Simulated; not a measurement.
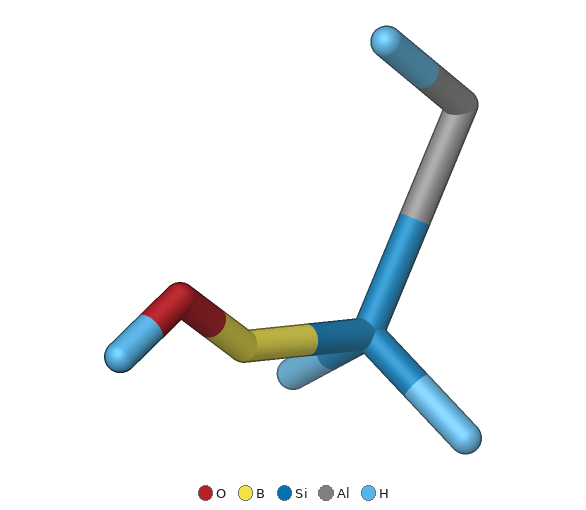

Computed geometry: PBE-D4/def2-SVP optimisation. No frequency run is at hand to confirm it as a minimum. Properties computed with RKS PBE-D4/def2-SVP.

What is the dipole moment?

Answer. 4.53 D.

What is the dispersion correction?

Answer. −17.2 kJ/mol.

The run behind this (8 atoms in its input) took 37 s (wall time) on 2 threads of Arm Neoverse V1. The host was shared with other jobs. The program was a development build.
